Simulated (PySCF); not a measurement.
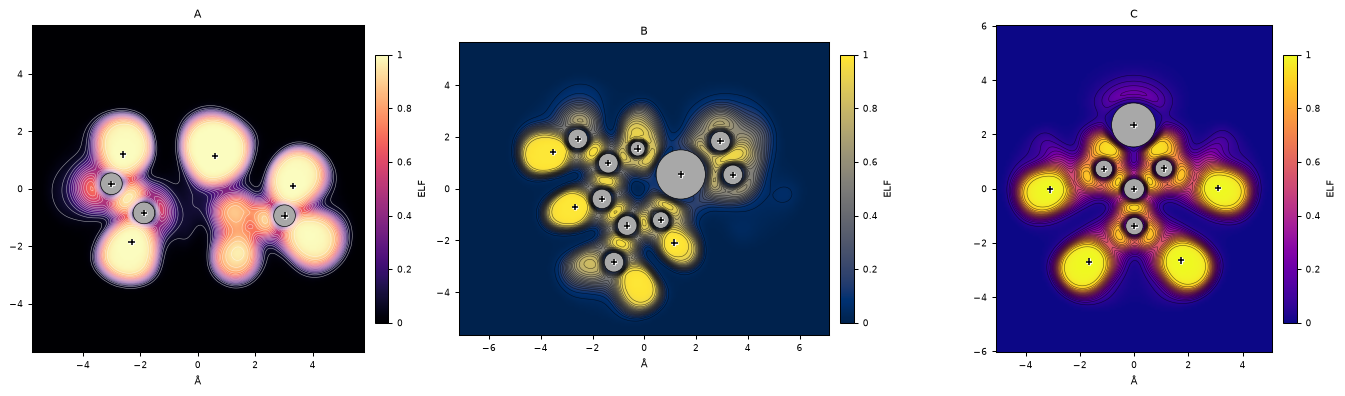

The ELF of 3 systems, each on a plane through atoms (crosses mark nuclei in the plane; grey discs cover the cores).

Method: CAM-B3LYP/def2-SVPD, SCF density, gas phase (PySCF).

System 1: C$_{6}$H$_{19}$N$_{3}$Si, the plane of atoms C5, C4 and H7. Geometry: PBE0-D3(BJ)/def2-SVP.

```xyz
29

Si   -0.0110    0.0105   -0.2669
H    -0.0250    0.0029    1.2380
N     1.6235   -0.0188   -0.8209
C     2.7419    0.6462   -0.1976
C     3.6526   -0.2866    0.5879
H     1.8698   -0.7248   -1.5054
H     3.3415    1.1946   -0.9498
H     2.3464    1.4247    0.4778
H     3.0924   -0.7901    1.3911
H     4.4970    0.2574    1.0407
H     4.0714   -1.0682   -0.0671
N    -0.7939    1.4356   -0.8494
C    -1.9521    2.0626   -0.2601
C    -1.6284    3.2877    0.5832
H    -0.2695    2.0186   -1.4918
H    -2.6867    2.3395   -1.0409
H    -2.4672    1.3134    0.3661
H    -0.9570    3.0201    1.4140
H    -2.5392    3.7424    1.0046
H    -1.1200    4.0560   -0.0222
N    -0.8429   -1.3781   -0.8670
C    -0.8054   -2.6995   -0.2886
C    -2.0318   -3.0442    0.5443
H    -1.5945   -1.2179   -1.5280
H    -0.6697   -3.4661   -1.0758
H     0.0978   -2.7728    0.3421
H    -2.1469   -2.3334    1.3773
H    -1.9652   -4.0615    0.9622
H    -2.9475   -2.9927   -0.0673
```

System 2: C$_{7}$H$_{18}$AlN$_{3}$, the plane of atoms N10, C12 and N13. Geometry: PBE0-D3(BJ)/def2-SVP.

```yaml
atoms:
  - { symbol: Al, position_ang: [1.5262, 0.0032, 1.0742] }
  - { symbol: C, position_ang: [1.3497, 0.1688, 3.0284] }
  - { symbol: H, position_ang: [0.3005, 0.2958, 3.3439] }
  - { symbol: H, position_ang: [1.9186, 1.0276, 3.4253] }
  - { symbol: H, position_ang: [1.7383, -0.7251, 3.5468] }
  - { symbol: C, position_ang: [3.3062, -0.1635, 0.2483] }
  - { symbol: H, position_ang: [3.2478, -0.2989, -0.8447] }
  - { symbol: H, position_ang: [3.8666, -1.0235, 0.6554] }
  - { symbol: H, position_ang: [3.9307, 0.7279, 0.4321] }
  - { symbol: N, position_ang: [0.2137, 1.1071, 0.1366] }
  - { symbol: C, position_ang: [-0.4535, 2.3625, 0.3471] }
  - { symbol: C, position_ang: [-0.4075, -0.0003, -0.2832] }
  - { symbol: N, position_ang: [-1.5281, -0.0028, -1.0680] }
  - { symbol: C, position_ang: [-1.7570, 1.0161, -2.0608] }
  - { symbol: C, position_ang: [-2.5331, -1.0273, -0.9413] }
  - { symbol: N, position_ang: [0.2020, -1.1054, 0.1605] }
  - { symbol: C, position_ang: [0.1778, -2.3630, -0.5348] }
  - { symbol: H, position_ang: [-1.5464, 2.2449, 0.4474] }
  - { symbol: H, position_ang: [-0.2699, 3.0920, -0.4624] }
  - { symbol: H, position_ang: [-0.0862, 2.8215, 1.2783] }
  - { symbol: H, position_ang: [-0.8525, 1.6226, -2.1862] }
  - { symbol: H, position_ang: [-1.9875, 0.5462, -3.0328] }
  - { symbol: H, position_ang: [-2.5978, 1.6842, -1.8009] }
  - { symbol: H, position_ang: [-2.3471, -1.6201, -0.0381] }
  - { symbol: H, position_ang: [-2.5633, -1.7080, -1.8111] }
  - { symbol: H, position_ang: [-3.5294, -0.5624, -0.8416] }
  - { symbol: H, position_ang: [1.1759, -2.8261, -0.4901] }
  - { symbol: H, position_ang: [-0.5312, -3.0883, -0.0962] }
  - { symbol: H, position_ang: [-0.0828, -2.2478, -1.6015] }
```

System 3: C$_{8}$H$_{14}$CuNO (Cu(acnac)(C3H6)), the plane of atoms C5, C6 and C7. Geometry: PBE0-D3(BJ)/def2-SVP.

```yaml
atoms:
  - { symbol: Cu, position_ang: [-0.2649, -1.0257, -0.3046] }
  - { symbol: O, position_ang: [1.5552, -0.4544, -0.6524] }
  - { symbol: C, position_ang: [1.9264, 0.7538, -0.5513] }
  - { symbol: C, position_ang: [3.3831, 0.9997, -0.8543] }
  - { symbol: C, position_ang: [1.1216, 1.8445, -0.1922] }
  - { symbol: C, position_ang: [-0.2600, 1.8048, 0.1124] }
  - { symbol: C, position_ang: [-0.9255, 3.1245, 0.4125] }
  - { symbol: N, position_ang: [-0.9866, 0.7097, 0.1174] }
  - { symbol: H, position_ang: [3.6777, 2.0506, -0.7388] }
  - { symbol: H, position_ang: [3.9989, 0.3728, -0.1911] }
  - { symbol: H, position_ang: [3.5960, 0.6735, -1.8843] }
  - { symbol: H, position_ang: [1.6023, 2.8225, -0.1512] }
  - { symbol: H, position_ang: [-0.2747, 3.7710, 1.0177] }
  - { symbol: H, position_ang: [-1.8766, 2.9840, 0.9469] }
  - { symbol: H, position_ang: [-1.1361, 3.6597, -0.5276] }
  - { symbol: H, position_ang: [-1.9573, 0.8925, 0.3553] }
  - { symbol: C, position_ang: [-0.3881, -3.0096, -0.5509] }
  - { symbol: C, position_ang: [-1.6187, -2.5077, -0.1503] }
  - { symbol: C, position_ang: [-2.1472, -2.6062, 1.2518] }
  - { symbol: H, position_ang: [0.2882, -3.4820, 0.1701] }
  - { symbol: H, position_ang: [-0.1714, -3.1979, -1.6069] }
  - { symbol: H, position_ang: [-2.3682, -2.2985, -0.9253] }
  - { symbol: H, position_ang: [-2.6975, -1.6997, 1.5460] }
  - { symbol: H, position_ang: [-2.8484, -3.4541, 1.3415] }
  - { symbol: H, position_ang: [-1.3381, -2.7639, 1.9804] }
```

### Match each panel to its system.

Panel A is system 1, C$_{6}$H$_{19}$N$_{3}$Si: the plane holds H and C. C–C (1.52 Å): the ELF peaks at about 0.95 between the atoms; a covalent bond. Panel B is system 3, C$_{8}$H$_{14}$CuNO: the plane holds Cu, O, C, N and H. C–O (1.27 Å): the ELF peaks at about 0.90 between the atoms, as expected for a short, strongly polar bond. Panel C is system 2, C$_{7}$H$_{18}$AlN$_{3}$: the plane holds Al, N, C and H. C–N (1.34 Å): the ELF peaks at about 0.90 between the atoms (localised, covalent bonding).

Time and hardware: 3 timed runs behind this (TDDFT CAM-B3LYP/def2-SVPD; inputs of 25 to 29 atoms) needed 1.7 to 2.7 min of wall time each, on 2 threads of Intel Xeon 6975P-C or Intel Xeon Platinum 8488C. The hosts were shared with other jobs, which can slow a run.
